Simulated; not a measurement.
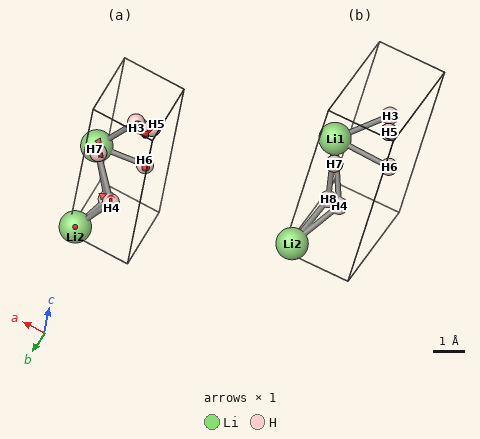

The structure of solid LiH3 (built on the TiAl3 (D0_22)_139 type) (coarse preliminary run) before (left) and after (right) a relaxation, at one scale. The red arrows give the displacements (the part carried along by the change of the cell is left out), at their true length.

A ball-and-stick model of the cell of the calculation, reduced to other axes, seen from a free direction. Lengths and directions refer to the drawn axes.

Computed with DFT PBE, scalar-relativistic, plane waves, PAW.

The input:
```yaml
crystal:
  lattice:
    - [-1.4870158206, 1.5843633424, -2.1054039227]
    - [1.5594445362, 1.5730125371, -2.1646525987]
    - [0.0951303263, -3.0874677813, -4.2206176823]
  atoms:
    - { symbol: Li, position: [0.5438185195, 0.4724669425, 0.5096125658] }
    - { symbol: Li, position: [1.0146722787, 0.0582371105, 0.0400142743] }
    - { symbol: H, position: [0.7159337724, 0.7403408307, 0.700555979] }
    - { symbol: H, position: [0.1475200984, 0.3091211235, 0.2318609072] }
    - { symbol: H, position: [0.3278450806, 0.4747615199, 0.854614306] }
    - { symbol: H, position: [0.858332249, 0.8347789632, 0.3752093485] }
    - { symbol: H, position: [0.1646950344, 0.0373698463, 0.6803832472] }
    - { symbol: H, position: [0.7271829671, 0.5729236634, 0.107749372] }
basis:
  ecutwfc: 420
kpoints:
  mp_grid: { grid: [12, 12, 12] }
hamiltonian:
  xc: pbe
scf:
  occupations: { method: gaussian, width: 0.1 }
output:
  forces: true
  stress: true
  eigenvalues: true
relax:
  adjacent_minimum: "off"
  f_tol: 0.015
  max_steps: 120
  cell: { stress_tol: 0.15 }
```

Command:
```bash
dft run input.yaml --threads 1 --pin off --max-ram 2560MiB --backend cpu --events-out ev --progress --plain --runs-dir out
```

### Summarise the run.

The run was cut off at its time limit before the relaxation converged, so the last structure is only a point on the way. Over 11 geometry steps the energy falls by 567 meV per atom. Largest force component: 1.7 eV/Å at the start, 0.14 eV/Å at the end. Pressure: 5.67 GPa at the start and −0.55 GPa at the end. The largest move relative to the cell is that of H3, 1.16 Å along [0 −2 −1]. By element the largest moves are H 1.16 Å, Li 0.33 Å. The drawn cell changes as follows: a 3.026 → 3.343 Å (+10.5 %), b 3.047 → 4.018 Å (+31.9 %), c 5.230 → 5.933 Å (+13.4 %), α 92.1° → 98.7°, β 104.1° → 108.9°, γ 118.7° → 113.3°; the volume changes by +62.5 %. Near-neighbour distances that change, for instance: Li2–H5 1.971 → 3.253 Å, Li1–H6 1.959 → 3.182 Å, H3–H7 1.457 → 0.771 Å, Li2–H8 2.005 → 2.675 Å. Near contacts open: Li1–H6 (1.96 → 3.18 Å), Li2–H5 (1.97 → 3.25 Å). Bond angles that change, for instance: H3–Li1–H5 57.3° → 92.7°, H5–Li1–H6 98.7° → 130.3°, H3–Li1–H6 122.2° → 90.5°. The space group stays P1 (No. 1). Cost: 4.9 min on 1 thread of Intel(R) Xeon(R) 6975P-C (Granite Rapids), with other jobs on the host, peak memory 0.92 GiB.
